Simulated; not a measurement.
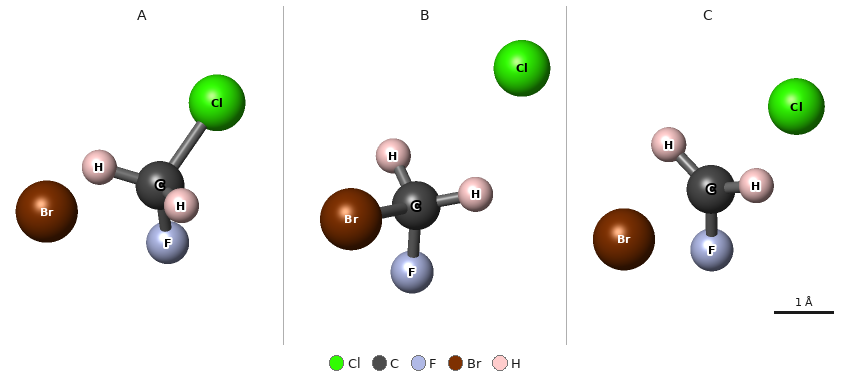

Three geometries of CH$_{2}$BrClF (charge −1): a saddle point and the two relaxed ends that it joins, in shuffled order. Style: ball-and-stick. Shown from a free direction. Sticks join atoms that are closer than about 1.2 times the sum of their covalent radii (a little more with hydrogen).

Stationary points at PBE0-D4/def2-TZVPD, single-point energies with CCSD(T)/CBS (def2-TZVPPD where no basis is named). The energies are electronic, without zero-point or thermal terms, and both ends are the relaxed geometries reached downhill from the saddle, with any fragments still in contact. CCSD(T)/CBS stands for a frozen-core estimate: MP2 correlation extrapolated from def2-TZVPPD and def2-QZVPPD, CCSD(T) minus MP2 from the smaller set.

Q: Which frame is the transition state, what reaction does it lead through, and what barrier is to be expected?

A: Frame C is the saddle point. Counted by bonded pieces, A holds Br + CH₂ClF and B holds CH₂BrF + Cl. From A over the saddle to B, a bond forms: Br–C (3.41 → 2.45 → 1.97 Å). A bond breaks: C–Cl (1.79 → 2.40 → 3.18 Å). The saddle has one imaginary mode, 366i cm⁻¹. The end A keeps a soft imaginary mode of 49i cm⁻¹, so it isn't quite a minimum. The end B keeps a soft imaginary mode of 62i cm⁻¹, so it isn't quite a minimum. With CCSD(T)/CBS the barrier is 19.2 kcal/mol from A and 11.4 kcal/mol from B, and B lies 7.8 kcal/mol above A.

Run times: 3 of the runs behind this (PBE0-D4/def2-TZVPD vibrational analysis; inputs of 6 atoms) took 58 to 86 s of wall time each, on 4 threads of virtual AMD Turin. Launch command: `dft run in.yaml --threads 4 --pin off --events-out ev --progress --plain --max-ram 9574MiB`. The hosts were shared, so the times are rough. The program was a development build.
